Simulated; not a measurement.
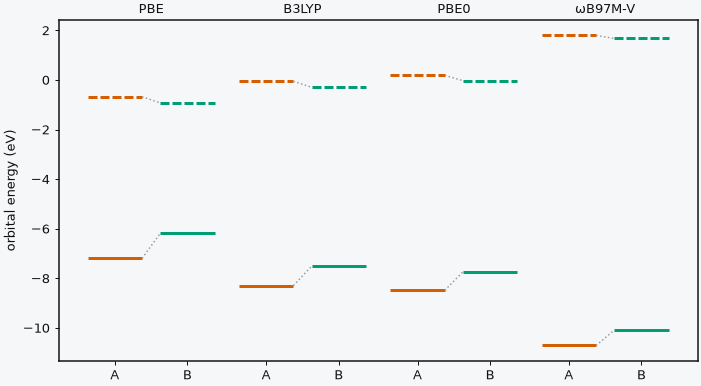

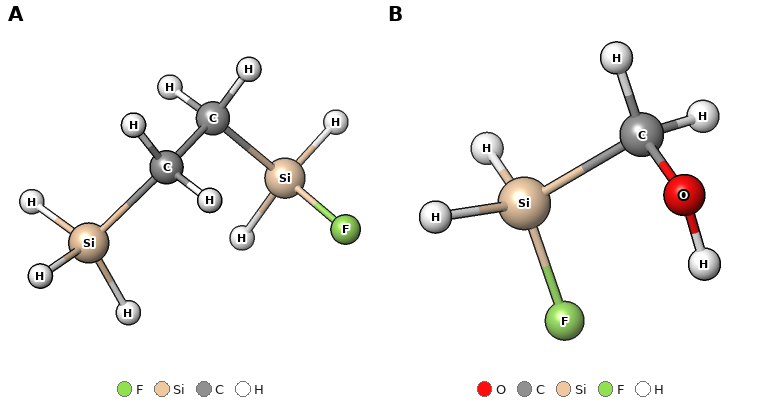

One change: A, C₂H₉FSi₂ (SMILES F[SiH2]CC[SiH3]), becomes B, CH₅FOSi (SMILES OC[SiH2]F). CH₅Si (bound through C) on C is replaced by OH. HOMO (solid) and LUMO (dashed) computed in def2-TZVPP at PBE0-D4/def2-TZVP geometries, both minima by their frequencies, gas phase. Empty levels above zero depend strongly on the basis.

Q: What does the change do to HOMO and LUMO?

A: PBE: the HOMO rises by 1.00 eV, the LUMO falls by 0.25 eV, and the separation goes from 6.52 to 5.26 eV. B3LYP: the HOMO rises by 0.78 eV, the LUMO falls by 0.24 eV, and the separation goes from 8.24 to 7.22 eV. PBE0: the HOMO rises by 0.75 eV, the LUMO falls by 0.21 eV, and the separation goes from 8.67 to 7.71 eV. ωB97M-V: the HOMO rises by 0.62 eV, the LUMO falls by 0.13 eV, and the separation goes from 12.51 to 11.76 eV.

Q: Do the functionals agree on the effect?

A: They agree on the direction for both levels; the HOMO shift lies between 0.62 and 1.00 eV and the LUMO shift between −0.25 and −0.13 eV, while the separations themselves differ by up to 6.5 eV between functionals.

Note: one conformer of each flexible molecule.
